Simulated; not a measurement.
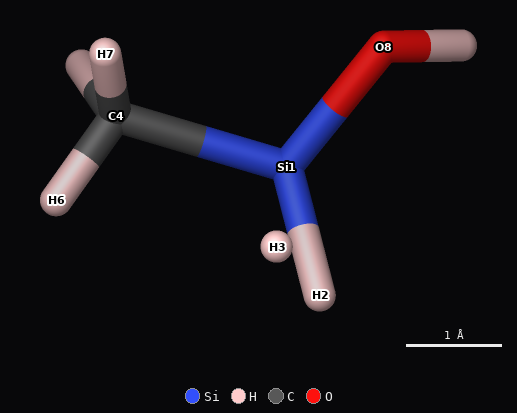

Fig. 1: The starting structure (stick view, seen at a tilt; atoms are numbered from 1 in the order of the input). Bond lengths as drawn: C–H 1.09 to 1.10 Å, C–Si 1.90 Å, H–O 0.97 Å, H–Si 1.53 Å and O–Si 1.68 Å.

Molecular dynamics of CH$_{6}$OSi (part 1 of 5)

The run: molecular dynamics of CH$_{6}$OSi. Method and program: RKS B3LYP-D4/6-31G*.

It belongs to a series of runs on one base structure; here: dynamics from the highest image of the converged band. Figures and captions count atoms from 1; the log counts them from 0 in places.

### The program's output
```
Engine: dft, x86_64-unknown-linux-gnu
Functional definition: B3LYP
  parameter a0 = 0.2
  parameter ax = 0.72
  parameter ac = 0.81
  exchange = (1 - a0 - ax)*slater_x + ax*b88_x + a0*exact_x
  correlation = (1 - ac)*vwn_rpa_c + ac*lyp_c
679 factors; integrals over basis functions are off by at most 5.9e-4 eV
mean field evaluation 1: about -11049.8406 eV, gradient 6.3e1 eV
mean field evaluation 2: about -11033.8617 eV, gradient 1.1e2 eV
mean field evaluation 4: about -11057.4746 eV, gradient 5.7e0 eV
mean field evaluation 8: about -11057.5587 eV, gradient 3.9e-2 eV
mean field -11057.55870824 eV, -406.3577874452 hartree, gradient 2.2e-5 eV, S^2 0.000000; 0 other end points of the search recorded, 0 dependent functions left out
the calculation of the forces begins
reference -11057.55891238 eV, -406.3577949472 hartree; 17, 17 occupied and 44, 44 virtual orbitals, 679 factors
md step     0: t =     0.00 fs  T =   100.0 K  F+E_penalty+E_count = -11057.78998369 eV  E_kin = 0.090482 eV  conserved = -11057.69950169 eV  (25 SCF iters)
these checks for a lower state are left out or cut short: starts, cluster_reference, orbital_swaps, neighbouring_geometries, increment
679 factors; integrals over basis functions are off by at most 5.9e-4 eV
mean field evaluation 16: about -11057.5502 eV, gradient 4.7e-1 eV
mean field -11057.55781904 eV, -406.3577547678 hartree, gradient 9.4e-6 eV, S^2 0.000000; 0 other end points of the search recorded, 0 dependent functions left out
the calculation of the forces begins
reference -11057.55802322 eV, -406.3577622714 hartree; 17, 17 occupied and 44, 44 virtual orbitals, 679 factors
md step     1: t =     0.50 fs  T =    98.4 K  F+E_penalty+E_count = -11057.78849018 eV  E_kin = 0.089019 eV  conserved = -11057.69947147 eV  (24 SCF iters)
[... from here on the SCF iterations and repeated set-up lines of each step are left out, up to the last step ...]
md step     2: t =     1.00 fs  T =    94.0 K  F+E_penalty+E_count = -11057.78442483 eV  E_kin = 0.085045 eV  conserved = -11057.69938003 eV  (23 SCF iters)
md step     3: t =     1.50 fs  T =    88.4 K  F+E_penalty+E_count = -11057.77922313 eV  E_kin = 0.079957 eV  conserved = -11057.69926581 eV  (23 SCF iters)
md step     4: t =     2.00 fs  T =    83.4 K  F+E_penalty+E_count = -11057.77466648 eV  E_kin = 0.075488 eV  conserved = -11057.69917874 eV  (22 SCF iters)
md step     5: t =     2.50 fs  T =    80.6 K  F+E_penalty+E_count = -11057.77211320 eV  E_kin = 0.072960 eV  conserved = -11057.69915356 eV  (23 SCF iters)
md step     6: t =     3.00 fs  T =    80.4 K  F+E_penalty+E_count = -11057.77196755 eV  E_kin = 0.072777 eV  conserved = -11057.69919030 eV  (23 SCF iters)
md step     7: t =     3.50 fs  T =    82.2 K  F+E_penalty+E_count = -11057.77367390 eV  E_kin = 0.074416 eV  conserved = -11057.69925741 eV  (24 SCF iters)
md step     8: t =     4.00 fs  T =    85.0 K  F+E_penalty+E_count = -11057.77619399 eV  E_kin = 0.076881 eV  conserved = -11057.69931321 eV  (23 SCF iters)
md step     9: t =     4.50 fs  T =    87.7 K  F+E_penalty+E_count = -11057.77865071 eV  E_kin = 0.079323 eV  conserved = -11057.69932792 eV  (24 SCF iters)
md step    10: t =     5.00 fs  T =    90.1 K  F+E_penalty+E_count = -11057.78079893 eV  E_kin = 0.081505 eV  conserved = -11057.69929366 eV  (24 SCF iters)
md step    11: t =     5.50 fs  T =    92.8 K  F+E_penalty+E_count = -11057.78316414 eV  E_kin = 0.083943 eV  conserved = -11057.69922092 eV  (23 SCF iters)
md step    12: t =     6.00 fs  T =    97.0 K  F+E_penalty+E_count = -11057.78688969 eV  E_kin = 0.087760 eV  conserved = -11057.69912932 eV  (24 SCF iters)
md step    13: t =     6.50 fs  T =   104.3 K  F+E_penalty+E_count = -11057.79342879 eV  E_kin = 0.094389 eV  conserved = -11057.69903965 eV  (23 SCF iters)
md step    14: t =     7.00 fs  T =   116.3 K  F+E_penalty+E_count = -11057.80421366 eV  E_kin = 0.105246 eV  conserved = -11057.69896807 eV  (24 SCF iters)
md step    15: t =     7.50 fs  T =   134.3 K  F+E_penalty+E_count = -11057.82040152 eV  E_kin = 0.121480 eV  conserved = -11057.69892165 eV  (22 SCF iters)
md step    16: t =     8.00 fs  T =   159.0 K  F+E_penalty+E_count = -11057.84277066 eV  E_kin = 0.143875 eV  conserved = -11057.69889551 eV  (28 SCF iters)
md step    17: t =     8.50 fs  T =   191.1 K  F+E_penalty+E_count = -11057.87180944 eV  E_kin = 0.172936 eV  conserved = -11057.69887335 eV  (27 SCF iters)
md step    18: t =     9.00 fs  T =   231.1 K  F+E_penalty+E_count = -11057.90797943 eV  E_kin = 0.209144 eV  conserved = -11057.69883536 eV  (26 SCF iters, 3 dispersion substeps)
md step    19: t =     9.50 fs  T =   279.9 K  F+E_penalty+E_count = -11057.95202978 eV  E_kin = 0.253259 eV  conserved = -11057.69877031 eV  (27 SCF iters, 3 dispersion substeps)
md step    20: t =    10.00 fs  T =   338.7 K  F+E_penalty+E_count = -11058.00516772 eV  E_kin = 0.306481 eV  conserved = -11057.69868713 eV  (24 SCF iters, 3 dispersion substeps)
md step    21: t =    10.50 fs  T =   409.3 K  F+E_penalty+E_count = -11058.06892115 eV  E_kin = 0.370307 eV  conserved = -11057.69861454 eV  (28 SCF iters, 3 dispersion substeps)
md step    22: t =    11.00 fs  T =   493.1 K  F+E_penalty+E_count = -11058.14471389 eV  E_kin = 0.446129 eV  conserved = -11057.69858455 eV  (28 SCF iters, 3 dispersion substeps)
md step    23: t =    11.50 fs  T =   591.0 K  F+E_penalty+E_count = -11058.23339481 eV  E_kin = 0.534781 eV  conserved = -11057.69861337 eV  (28 SCF iters, 3 dispersion substeps)
md step    24: t =    12.00 fs  T =   703.2 K  F+E_penalty+E_count = -11058.33500610 eV  E_kin = 0.636311 eV  conserved = -11057.69869513 eV  (28 SCF iters, 3 dispersion substeps)
md step    25: t =    12.50 fs  T =   829.0 K  F+E_penalty+E_count = -11058.44887781 eV  E_kin = 0.750063 eV  conserved = -11057.69881493 eV  (28 SCF iters, 3 dispersion substeps)
md step    26: t =    13.00 fs  T =   966.9 K  F+E_penalty+E_count = -11058.57386213 eV  E_kin = 0.874895 eV  conserved = -11057.69896713 eV  (27 SCF iters, 3 dispersion substeps)
md step    27: t =    13.50 fs  T =  1115.4 K  F+E_penalty+E_count = -11058.70843102 eV  E_kin = 1.009267 eV  conserved = -11057.69916420 eV  (28 SCF iters, 3 dispersion substeps)
md step    28: t =    14.00 fs  T =  1272.2 K  F+E_penalty+E_count = -11058.85050213 eV  E_kin = 1.151073 eV  conserved = -11057.69942953 eV  (28 SCF iters, 3 dispersion substeps)
md step    29: t =    14.50 fs  T =  1433.8 K  F+E_penalty+E_count = -11058.99708912 eV  E_kin = 1.297308 eV  conserved = -11057.69978126 eV  (28 SCF iters, 3 dispersion substeps)
md step    30: t =    15.00 fs  T =  1595.7 K  F+E_penalty+E_count = -11059.14401565 eV  E_kin = 1.443798 eV  conserved = -11057.70021771 eV  (25 SCF iters, 3 dispersion substeps)
md step    31: t =    15.50 fs  T =  1752.0 K  F+E_penalty+E_count = -11059.28592040 eV  E_kin = 1.585212 eV  conserved = -11057.70070854 eV  (24 SCF iters, 3 dispersion substeps)
md step    32: t =    16.00 fs  T =  1895.9 K  F+E_penalty+E_count = -11059.41667691 eV  E_kin = 1.715479 eV  conserved = -11057.70119828 eV  (24 SCF iters, 3 dispersion substeps)
md step    33: t =    16.50 fs  T =  2020.9 K  F+E_penalty+E_count = -11059.53020730 eV  E_kin = 1.828593 eV  conserved = -11057.70161434 eV  (23 SCF iters, 3 dispersion substeps)
md step    34: t =    17.00 fs  T =  2121.6 K  F+E_penalty+E_count = -11059.62155861 eV  E_kin = 1.919676 eV  conserved = -11057.70188214 eV  (24 SCF iters, 3 dispersion substeps)
md step    35: t =    17.50 fs  T =  2195.0 K  F+E_penalty+E_count = -11059.68800676 eV  E_kin = 1.986060 eV  conserved = -11057.70194668 eV  (24 SCF iters, 3 dispersion substeps)
md step    36: t =    18.00 fs  T =  2241.4 K  F+E_penalty+E_count = -11059.72986631 eV  E_kin = 2.028073 eV  conserved = -11057.70179286 eV  (24 SCF iters, 3 dispersion substeps)
md step    37: t =    18.50 fs  T =  2264.8 K  F+E_penalty+E_count = -11059.75066104 eV  E_kin = 2.049197 eV  conserved = -11057.70146411 eV  (24 SCF iters, 3 dispersion substeps)
md step    38: t =    19.00 fs  T =  2271.5 K  F+E_penalty+E_count = -11059.75639191 eV  E_kin = 2.055331 eV  conserved = -11057.70106140 eV  (23 SCF iters, 3 dispersion substeps)
md step    39: t =    19.50 fs  T =  2269.2 K  F+E_penalty+E_count = -11059.75394905 eV  E_kin = 2.053238 eV  conserved = -11057.70071076 eV  (25 SCF iters, 3 dispersion substeps)
md step    40: t =    20.00 fs  T =  2264.2 K  F+E_penalty+E_count = -11059.74916861 eV  E_kin = 2.048656 eV  conserved = -11057.70051226 eV  (24 SCF iters, 3 dispersion substeps)
md step    41: t =    20.50 fs  T =  2259.9 K  F+E_penalty+E_count = -11059.74532669 eV  E_kin = 2.044829 eV  conserved = -11057.70049721 eV  (25 SCF iters, 3 dispersion substeps)
md step    42: t =    21.00 fs  T =  2256.9 K  F+E_penalty+E_count = -11059.74271268 eV  E_kin = 2.042091 eV  conserved = -11057.70062138 eV  (24 SCF iters, 3 dispersion substeps)
md step    43: t =    21.50 fs  T =  2253.0 K  F+E_penalty+E_count = -11059.73935386 eV  E_kin = 2.038557 eV  conserved = -11057.70079711 eV  (24 SCF iters, 3 dispersion substeps)
md step    44: t =    22.00 fs  T =  2245.1 K  F+E_penalty+E_count = -11059.73239382 eV  E_kin = 2.031456 eV  conserved = -11057.70093732 eV  (24 SCF iters, 3 dispersion substeps)
md step    45: t =    22.50 fs  T =  2230.8 K  F+E_penalty+E_count = -11059.71944717 eV  E_kin = 2.018457 eV  conserved = -11057.70099010 eV  (24 SCF iters, 3 dispersion substeps)
md step    46: t =    23.00 fs  T =  2208.7 K  F+E_penalty+E_count = -11059.69942507 eV  E_kin = 1.998477 eV  conserved = -11057.70094852 eV  (24 SCF iters, 3 dispersion substeps)
md step    47: t =    23.50 fs  T =  2179.3 K  F+E_penalty+E_count = -11059.67267672 eV  E_kin = 1.971837 eV  conserved = -11057.70084007 eV  (24 SCF iters, 3 dispersion substeps)
md step    48: t =    24.00 fs  T =  2144.0 K  F+E_penalty+E_count = -11059.64059617 eV  E_kin = 1.939891 eV  conserved = -11057.70070542 eV  (24 SCF iters, 3 dispersion substeps)
md step    49: t =    24.50 fs  T =  2104.8 K  F+E_penalty+E_count = -11059.60501027 eV  E_kin = 1.904431 eV  conserved = -11057.70057886 eV  (25 SCF iters, 3 dispersion substeps)
md step    50: t =    25.00 fs  T =  2063.6 K  F+E_penalty+E_count = -11059.56766146 eV  E_kin = 1.867186 eV  conserved = -11057.70047564 eV  (24 SCF iters, 3 dispersion substeps)
md step    51: t =    25.50 fs  T =  2022.1 K  F+E_penalty+E_count = -11059.52998617 eV  E_kin = 1.829596 eV  conserved = -11057.70039016 eV  (24 SCF iters, 3 dispersion substeps)
md step    52: t =    26.00 fs  T =  1981.5 K  F+E_penalty+E_count = -11059.49322409 eV  E_kin = 1.792922 eV  conserved = -11057.70030217 eV  (24 SCF iters, 3 dispersion substeps)
md step    53: t =    26.50 fs  T =  1943.5 K  F+E_penalty+E_count = -11059.45872230 eV  E_kin = 1.758526 eV  conserved = -11057.70019626 eV  (24 SCF iters, 3 dispersion substeps)
md step    54: t =    27.00 fs  T =  1909.8 K  F+E_penalty+E_count = -11059.42814501 eV  E_kin = 1.728068 eV  conserved = -11057.70007658 eV  (24 SCF iters, 3 dispersion substeps)
md step    55: t =    27.50 fs  T =  1882.5 K  F+E_penalty+E_count = -11059.40333877 eV  E_kin = 1.703364 eV  conserved = -11057.69997496 eV  (24 SCF iters, 3 dispersion substeps)
md step    56: t =    28.00 fs  T =  1863.2 K  F+E_penalty+E_count = -11059.38580511 eV  E_kin = 1.685869 eV  conserved = -11057.69993587 eV  (24 SCF iters, 3 dispersion substeps)
md step    57: t =    28.50 fs  T =  1852.4 K  F+E_penalty+E_count = -11059.37605948 eV  E_kin = 1.676070 eV  conserved = -11057.69998948 eV  (24 SCF iters, 3 dispersion substeps)
md step    58: t =    29.00 fs  T =  1849.1 K  F+E_penalty+E_count = -11059.37327560 eV  E_kin = 1.673142 eV  conserved = -11057.70013354 eV  (24 SCF iters, 3 dispersion substeps)
md step    59: t =    29.50 fs  T =  1851.3 K  F+E_penalty+E_count = -11059.37538769 eV  E_kin = 1.675049 eV  conserved = -11057.70033846 eV  (24 SCF iters, 3 dispersion substeps)
md step    60: t =    30.00 fs  T =  1855.5 K  F+E_penalty+E_count = -11059.37948559 eV  E_kin = 1.678920 eV  conserved = -11057.70056509 eV  (24 SCF iters, 3 dispersion substeps)
md step    61: t =    30.50 fs  T =  1858.4 K  F+E_penalty+E_count = -11059.38230619 eV  E_kin = 1.681531 eV  conserved = -11057.70077558 eV  (24 SCF iters, 3 dispersion substeps)
md step    62: t =    31.00 fs  T =  1856.6 K  F+E_penalty+E_count = -11059.38080439 eV  E_kin = 1.679874 eV  conserved = -11057.70093074 eV  (25 SCF iters, 3 dispersion substeps)
md step    63: t =    31.50 fs  T =  1847.7 K  F+E_penalty+E_count = -11059.37282498 eV  E_kin = 1.671837 eV  conserved = -11057.70098769 eV  (24 SCF iters, 3 dispersion substeps)
md step    64: t =    32.00 fs  T =  1831.2 K  F+E_penalty+E_count = -11059.35782475 eV  E_kin = 1.656922 eV  conserved = -11057.70090282 eV  (24 SCF iters, 3 dispersion substeps)
md step    65: t =    32.50 fs  T =  1809.1 K  F+E_penalty+E_count = -11059.33753884 eV  E_kin = 1.636894 eV  conserved = -11057.70064440 eV  (24 SCF iters, 3 dispersion substeps)
md step    66: t =    33.00 fs  T =  1786.2 K  F+E_penalty+E_count = -11059.31637175 eV  E_kin = 1.616148 eV  conserved = -11057.70022338 eV  (25 SCF iters, 3 dispersion substeps)
md step    67: t =    33.50 fs  T =  1769.9 K  F+E_penalty+E_count = -11059.30112732 eV  E_kin = 1.601412 eV  conserved = -11057.69971484 eV  (24 SCF iters, 3 dispersion substeps)
md step    68: t =    34.00 fs  T =  1768.9 K  F+E_penalty+E_count = -11059.29977160 eV  E_kin = 1.600515 eV  conserved = -11057.69925703 eV  (24 SCF iters, 3 dispersion substeps)
md step    69: t =    34.50 fs  T =  1790.7 K  F+E_penalty+E_count = -11059.31929352 eV  E_kin = 1.620284 eV  conserved = -11057.69900949 eV  (24 SCF iters, 3 dispersion substeps)
md step    70: t =    35.00 fs  T =  1839.3 K  F+E_penalty+E_count = -11059.36330414 eV  E_kin = 1.664219 eV  conserved = -11057.69908534 eV  (24 SCF iters, 3 dispersion substeps)
md step    71: t =    35.50 fs  T =  1913.0 K  F+E_penalty+E_count = -11059.43037403 eV  E_kin = 1.730876 eV  conserved = -11057.69949755 eV  (24 SCF iters, 3 dispersion substeps)
md step    72: t =    36.00 fs  T =  2004.5 K  F+E_penalty+E_count = -11059.51386880 eV  E_kin = 1.813709 eV  conserved = -11057.70016011 eV  (23 SCF iters, 3 dispersion substeps)
md step    73: t =    36.50 fs  T =  2102.5 K  F+E_penalty+E_count = -11059.60327596 eV  E_kin = 1.902344 eV  conserved = -11057.70093185 eV  (24 SCF iters, 3 dispersion substeps)
md step    74: t =    37.00 fs  T =  2193.5 K  F+E_penalty+E_count = -11059.68637127 eV  E_kin = 1.984702 eV  conserved = -11057.70166945 eV  (24 SCF iters, 3 dispersion substeps)
md step    75: t =    37.50 fs  T =  2264.7 K  F+E_penalty+E_count = -11059.75143738 eV  E_kin = 2.049177 eV  conserved = -11057.70225992 eV  (24 SCF iters, 3 dispersion substeps)
md step    76: t =    38.00 fs  T =  2305.9 K  F+E_penalty+E_count = -11059.78903708 eV  E_kin = 2.086407 eV  conserved = -11057.70262992 eV  (24 SCF iters, 3 dispersion substeps)
md step    77: t =    38.50 fs  T =  2310.3 K  F+E_penalty+E_count = -11059.79316570 eV  E_kin = 2.090416 eV  conserved = -11057.70274972 eV  (24 SCF iters, 3 dispersion substeps)
md step    78: t =    39.00 fs  T =  2275.7 K  F+E_penalty+E_count = -11059.76171848 eV  E_kin = 2.059084 eV  conserved = -11057.70263469 eV  (24 SCF iters, 3 dispersion substeps)
md step    79: t =    39.50 fs  T =  2203.7 K  F+E_penalty+E_count = -11059.69626903 eV  E_kin = 1.993933 eV  conserved = -11057.70233641 eV  (24 SCF iters, 3 dispersion substeps)
md step    80: t =    40.00 fs  T =  2099.1 K  F+E_penalty+E_count = -11059.60127922 eV  E_kin = 1.899352 eV  conserved = -11057.70192742 eV  (25 SCF iters, 3 dispersion substeps)
md step    81: t =    40.50 fs  T =  1968.9 K  F+E_penalty+E_count = -11059.48296204 eV  E_kin = 1.781481 eV  conserved = -11057.70148071 eV  (24 SCF iters, 3 dispersion substeps)
md step    82: t =    41.00 fs  T =  1820.3 K  F+E_penalty+E_count = -11059.34810406 eV  E_kin = 1.647052 eV  conserved = -11057.70105191 eV  (24 SCF iters, 3 dispersion substeps)
md step    83: t =    41.50 fs  T =  1660.5 K  F+E_penalty+E_count = -11059.20316574 eV  E_kin = 1.502493 eV  conserved = -11057.70067303 eV  (24 SCF iters, 3 dispersion substeps)
md step    84: t =    42.00 fs  T =  1495.8 K  F+E_penalty+E_count = -11059.05382685 eV  E_kin = 1.353475 eV  conserved = -11057.70035192 eV  (24 SCF iters, 3 dispersion substeps)
md step    85: t =    42.50 fs  T =  1331.6 K  F+E_penalty+E_count = -11058.90493570 eV  E_kin = 1.204859 eV  conserved = -11057.70007658 eV  (24 SCF iters, 3 dispersion substeps)
md step    86: t =    43.00 fs  T =  1172.5 K  F+E_penalty+E_count = -11058.76072517 eV  E_kin = 1.060903 eV  conserved = -11057.69982216 eV  (24 SCF iters, 3 dispersion substeps)
md step    87: t =    43.50 fs  T =  1023.0 K  F+E_penalty+E_count = -11058.62517846 eV  E_kin = 0.925614 eV  conserved = -11057.69956483 eV  (24 SCF iters, 3 dispersion substeps)
md step    88: t =    44.00 fs  T =   887.6 K  F+E_penalty+E_count = -11058.50239369 eV  E_kin = 0.803099 eV  conserved = -11057.69929496 eV  (24 SCF iters, 3 dispersion substeps)
md step    89: t =    44.50 fs  T =   771.1 K  F+E_penalty+E_count = -11058.39674549 eV  E_kin = 0.697720 eV  conserved = -11057.69902591 eV  (24 SCF iters, 3 dispersion substeps)
md step    90: t =    45.00 fs  T =   678.4 K  F+E_penalty+E_count = -11058.31266373 eV  E_kin = 0.613870 eV  conserved = -11057.69879352 eV  (24 SCF iters, 3 dispersion substeps)
md step    91: t =    45.50 fs  T =   613.8 K  F+E_penalty+E_count = -11058.25402141 eV  E_kin = 0.555379 eV  conserved = -11057.69864281 eV  (24 SCF iters, 3 dispersion substeps)
md step    92: t =    46.00 fs  T =   580.0 K  F+E_penalty+E_count = -11058.22338757 eV  E_kin = 0.524784 eV  conserved = -11057.69860329 eV  (24 SCF iters, 3 dispersion substeps)
md step    93: t =    46.50 fs  T =   577.9 K  F+E_penalty+E_count = -11058.22154784 eV  E_kin = 0.522873 eV  conserved = -11057.69867463 eV  (24 SCF iters, 3 dispersion substeps)
md step    94: t =    47.00 fs  T =   606.4 K  F+E_penalty+E_count = -11058.24753665 eV  E_kin = 0.548713 eV  conserved = -11057.69882339 eV  (24 SCF iters, 3 dispersion substeps)
md step    95: t =    47.50 fs  T =   663.3 K  F+E_penalty+E_count = -11058.29917323 eV  E_kin = 0.600175 eV  conserved = -11057.69899841 eV  (24 SCF iters, 3 dispersion substeps)
md step    96: t =    48.00 fs  T =   745.7 K  F+E_penalty+E_count = -11058.37387049 eV  E_kin = 0.674718 eV  conserved = -11057.69915209 eV  (24 SCF iters, 3 dispersion substeps)
md step    97: t =    48.50 fs  T =   851.1 K  F+E_penalty+E_count = -11058.46938540 eV  E_kin = 0.770124 eV  conserved = -11057.69926153 eV  (24 SCF iters, 3 dispersion substeps)
md step    98: t =    49.00 fs  T =   977.9 K  F+E_penalty+E_count = -11058.58417118 eV  E_kin = 0.884824 eV  conserved = -11057.69934699 eV  (24 SCF iters, 3 dispersion substeps)
md step    99: t =    49.50 fs  T =  1124.6 K  F+E_penalty+E_count = -11058.71708114 eV  E_kin = 1.017605 eV  conserved = -11057.69947623 eV  (24 SCF iters, 3 dispersion substeps)
md step   100: t =    50.00 fs  T =  1289.3 K  F+E_penalty+E_count = -11058.86636786 eV  E_kin = 1.166619 eV  conserved = -11057.69974842 eV  (24 SCF iters, 3 dispersion substeps)
md step   101: t =    50.50 fs  T =  1467.7 K  F+E_penalty+E_count = -11059.02827912 eV  E_kin = 1.328039 eV  conserved = -11057.70024008 eV  (24 SCF iters, 3 dispersion substeps)
md step   102: t =    51.00 fs  T =  1652.4 K  F+E_penalty+E_count = -11059.19602591 eV  E_kin = 1.495088 eV  conserved = -11057.70093826 eV  (24 SCF iters, 3 dispersion substeps)
md step   103: t =    51.50 fs  T =  1832.8 K  F+E_penalty+E_count = -11059.36008460 eV  E_kin = 1.658387 eV  conserved = -11057.70169745 eV  (24 SCF iters, 3 dispersion substeps)
md step   104: t =    52.00 fs  T =  1998.3 K  F+E_penalty+E_count = -11059.51035185 eV  E_kin = 1.808074 eV  conserved = -11057.70227818 eV  (24 SCF iters, 3 dispersion substeps)
md step   105: t =    52.50 fs  T =  2140.8 K  F+E_penalty+E_count = -11059.63949693 eV  E_kin = 1.937013 eV  conserved = -11057.70248356 eV  (24 SCF iters, 3 dispersion substeps)
md step   106: t =    53.00 fs  T =  2258.3 K  F+E_penalty+E_count = -11059.74561012 eV  E_kin = 2.043313 eV  conserved = -11057.70229753 eV  (23 SCF iters, 3 dispersion substeps)
md step   107: t =    53.50 fs  T =  2354.4 K  F+E_penalty+E_count = -11059.83222480 eV  E_kin = 2.130303 eV  conserved = -11057.70192216 eV  (23 SCF iters, 3 dispersion substeps)
md step   108: t =    54.00 fs  T =  2435.4 K  F+E_penalty+E_count = -11059.90529233 eV  E_kin = 2.203635 eV  conserved = -11057.70165782 eV  (23 SCF iters, 3 dispersion substeps)
md step   109: t =    54.50 fs  T =  2505.7 K  F+E_penalty+E_count = -11059.96887121 eV  E_kin = 2.267171 eV  conserved = -11057.70169971 eV  (23 SCF iters, 3 dispersion substeps)
md step   110: t =    55.00 fs  T =  2564.4 K  F+E_penalty+E_count = -11060.02237413 eV  E_kin = 2.320354 eV  conserved = -11057.70202040 eV  (24 SCF iters, 3 dispersion substeps)
md step   111: t =    55.50 fs  T =  2606.7 K  F+E_penalty+E_count = -11060.06098828 eV  E_kin = 2.358568 eV  conserved = -11057.70242001 eV  (24 SCF iters, 3 dispersion substeps)
```

Timing: the B3LYP-D4/6-31G* dynamics run behind this (9 atoms in its input) needed 5.7 min of wall time on one thread of AMD EPYC 7R43 (Zen 3), with a peak memory of 0.13 GiB. The command was `dft run input.yaml --threads 1 --pin off --max-ram 2048MiB --backend cpu --events-out ev --progress --plain --runs-dir out`. The host was shared with other jobs. The program was a development build.
